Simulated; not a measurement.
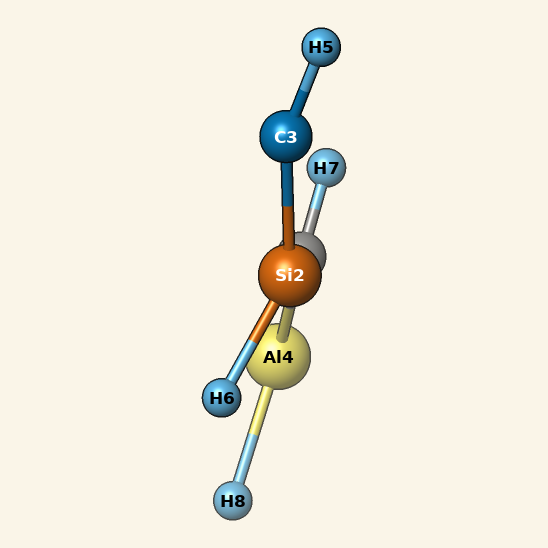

O1 lies behind Si2. The molecule seen nearly along the Si2–O1 bond, Si2 in front. Distant atoms are faded towards the background colour. State: charge +1, singlet. Computed geometry: PBE-D4/def2-SVP optimisation. No frequency run is at hand to confirm it as a minimum.

### What is the torsion angle C3–Si2–O1–Al4? The sign is positive where the front bond must turn clockwise to cover the back bond.

−164°, antiperiplanar (anti).

Timing: the calculation behind this (8 atoms in its input) needed 13 s on 2 threads of Intel Xeon 6975P-C. The host was shared, and the program was a development build.
